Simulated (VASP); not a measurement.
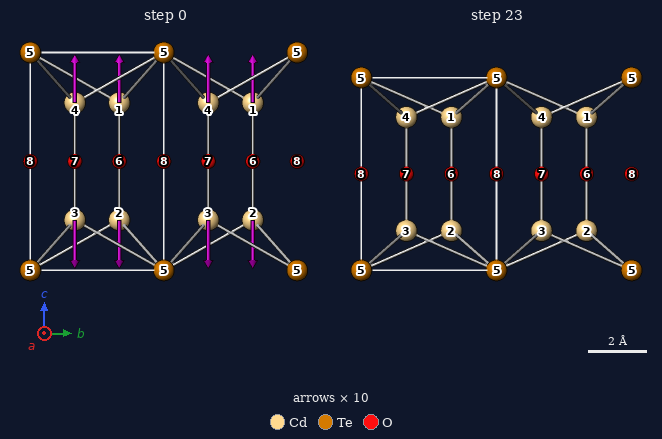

The structure of crystalline Cd₄TeO₃ (a generated structure, set up in P6/mmm) before (left) and after (right) a relaxation, at one scale. The purple arrows give the displacements (the part carried along by the change of the cell is left out), magnified 10 times.

The picture is a ball-and-stick view of the cell of the calculation, repeated 1 × 2 × 1 with one cell outlined, seen along the a axis.

The run lets cell and atoms move.

The calculation used Kohn-Sham DFT of a periodic cell, PBE, VASP PAW PBE potentials, recommended (VASP).

Input file:
```
SYSTEM = Cd4TeO3
PREC     = Normal         ! precision mode
ENCUT    = 520            ! plane-wave cutoff, eV
EDIFF    = 1E-4           ! SCF threshold, eV
ISMEAR   = 0              ! smearing method
SIGMA    = 0.15           ! smearing width, eV
LREAL    = .False.        ! projectors in reciprocal space
LASPH    = .True.         ! aspherical terms in the spheres
NELM     = 60             ! most SCF steps
ALGO     = Fast           ! electronic algorithm
ISIF     = 3              ! what is computed and relaxed
LWAVE    = .False.        ! write WAVECAR
LCHARG   = .False.        ! write CHGCAR
GGA      = PE             ! functional
IBRION   = 2              ! ionic algorithm
NSW      = 24             ! ionic steps
EDIFFG   = -0.08          ! ionic threshold
```

Launched with:
```bash
cat potpaw_PBE.64/Cd/POTCAR potpaw_PBE.64/Te/POTCAR potpaw_PBE.64/O/POTCAR > POTCAR
mpirun -np 1 vasp_std > vasp.out
```

Q: Summarise the run.

A: The relaxation stopped without meeting its thresholds, so the last structure isn't shown to be converged. Over 23 geometry steps the energy falls by 0.579 eV per cell of the calculation. Largest force component: 0.36 eV/Å at the start, 0.091 eV/Å at the end. Pressure: −3.87 GPa at the start and 0.15 GPa at the end. The largest moves relative to the cell, 0.17 Å, are those of Cd1, Cd2, Cd3 and Cd4. Cd3 goes along −c. O and Te stay in place. The volume changes by −9.2 %, with a = b 5.362 → 5.431 Å (+1.3 %), c 7.583 → 6.709 Å (−11.5 %). Near-neighbour distances that change, for instance: Cd1–Cd2 3.505 → 2.757 Å, Cd1–Te5 3.558 → 3.425 Å, Cd1–O6 2.039 → 1.976 Å. New bonds form: Cd1–Cd2 (3.50 → 2.76 Å), Cd3–Cd4 (3.50 → 2.76 Å). The space group stays P6/mmm (No. 191).

Time and hardware: the PBE cell relaxation behind this (8 atoms in its input) lasted 8.6 min of wall time on one MPI rank of Intel Xeon Platinum 8259CL (Skylake/Cascade Lake). The host was shared with other jobs.
